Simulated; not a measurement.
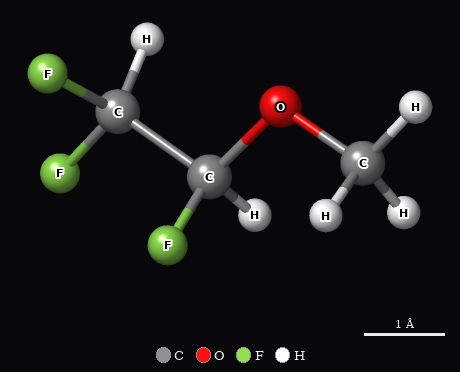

Starting structure of C3H5F3O (coarse preliminary run). A ball-and-stick model, seen at a tilt.

The start comes from a force field.

Computed with an electronic-structure code, RKS PBE-D4/def2-SVP.

The input:
```yaml
crystal:
  periodic: [false, false, false]
  atoms:
    - {symbol: C, position_ang: [-1.253800, -0.796800, 1.225000]}
    - {symbol: O, position_ang: [-0.039600, -0.184800, 0.913100]}
    - {symbol: C, position_ang: [0.096900, 0.020800, -0.505700]}
    - {symbol: F, position_ang: [-0.852400, 0.757500, -0.949000]}
    - {symbol: C, position_ang: [1.447000, 0.724500, -0.819900]}
    - {symbol: F, position_ang: [1.680900, 0.744300, -2.142200]}
    - {symbol: F, position_ang: [1.431300, 2.035600, -0.412400]}
    - {symbol: H, position_ang: [-1.393700, -1.685600, 0.680600]}
    - {symbol: H, position_ang: [-1.343200, -0.923900, 2.331300]}
    - {symbol: H, position_ang: [-2.107000, -0.059700, 0.974700]}
    - {symbol: H, position_ang: [0.101300, -0.950000, -0.980600]}
    - {symbol: H, position_ang: [2.309300, 0.262900, -0.281000]}
basis:
  gaussian: {orbitals: def2-SVP}
hamiltonian: {xc: pbe, dispersion: d4}
relax: {f_tol: 0.03, max_steps: 200}
```

Launched with:
```bash
dft run in.yaml --threads 4 --pin off --events-out ev --progress --plain --max-ram 11315MiB
```

Where does the relaxation end?

Answer. The largest move after the best rigid fit is that of F4, 0.19 Å. By element the largest moves are F 0.19 Å, H 0.17 Å, O 0.16 Å, C 0.07 Å. Near-neighbour distances that change, for instance: C3–F4 1.281 → 1.387 Å, O2–C3 1.440 → 1.373 Å, C1–H8 1.052 → 1.115 Å, C1–H10 1.155 → 1.111 Å. Among the angles between lasting bonds that change: H9–C1–H10 103.2° → 109.3°, F4–C3–H11 111.6° → 106.6°, H8–C1–H9 113.9° → 109.1°. The energy falls by 11.7 kcal/mol in 5 geometry steps. The largest force component goes from 3.2 to 0.017 eV/Å.

Final geometry:

```xyz
12

C    -1.2455   -0.7635    1.2310
O    -0.0776   -0.0510    0.8420
C     0.0753    0.0838   -0.5162
F    -0.9042    0.8975   -1.0666
C     1.4509    0.7130   -0.7676
F     1.7163    0.6764   -2.1053
F     1.4598    2.0052   -0.3553
H    -1.2751   -1.7751    0.7620
H    -1.2077   -0.8759    2.3303
H    -2.1693   -0.2144    0.9507
H     0.0131   -0.8997   -1.0510
H     2.2412    0.1485   -0.2200
```

After the run, drawn alike:

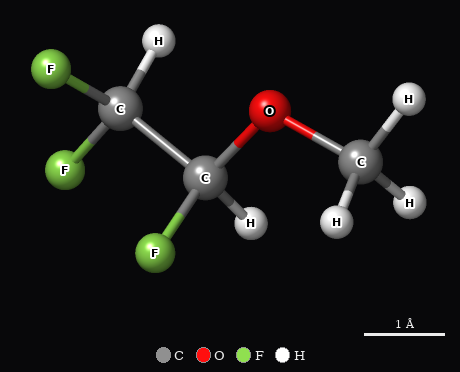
